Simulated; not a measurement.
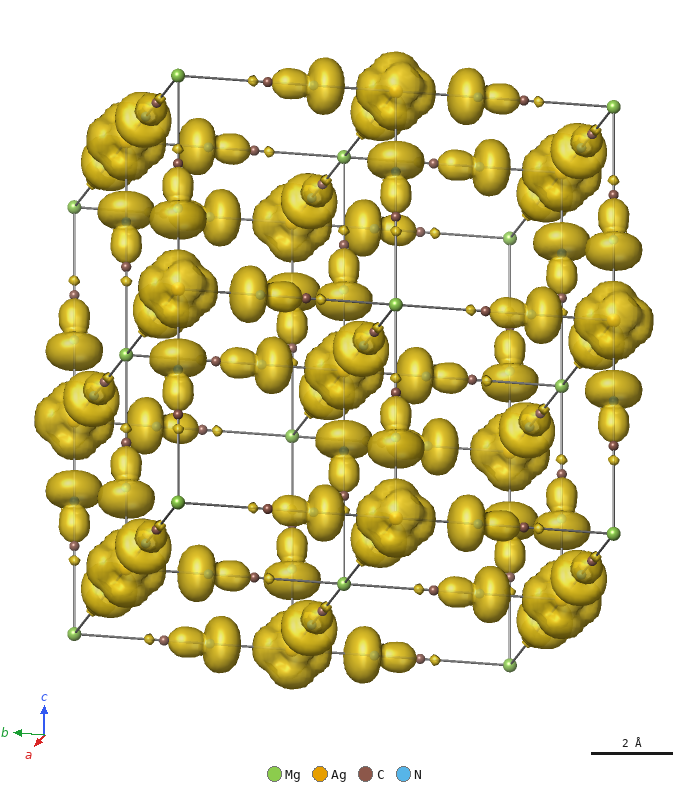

Figure. MgAgC₆N₆. Isosurfaces of the spin density at +0.02 (yellow) and −0.02 e/Å³ (cyan), seen at an oblique angle. Sticks mark near contacts.

Space group Fm-3m; a structure generated by program, which may or may not match a known phase; spin-polarised.

Method: DFT PBE, scalar-relativistic, plane waves, PAW.

MgAgC₆N₆, 56 atoms, a = 11.12 Å, b = 11.12 Å, c = 11.12 Å, α = 90.00°, β = 90.00°, γ = 90.00°.

Q: Which atoms carry the moments, and with what signs?

A: The largest spin moments sit on Ag: +0.4 μB (×4) in one cell of 56 atoms: parallel moments (a ferromagnetic arrangement) in this solution. The cell of the calculation (14 atoms) carries 1.0 μB of net spin moment. Only one sign reaches the isovalue.

Cost: the PBE cell relaxation behind this (14 atoms in its input) took 3.3 min of wall time on one thread of Intel Xeon Platinum 8259CL (Skylake/Cascade Lake), with a peak memory of 0.96 GiB. The host was shared, and the program was a development build.
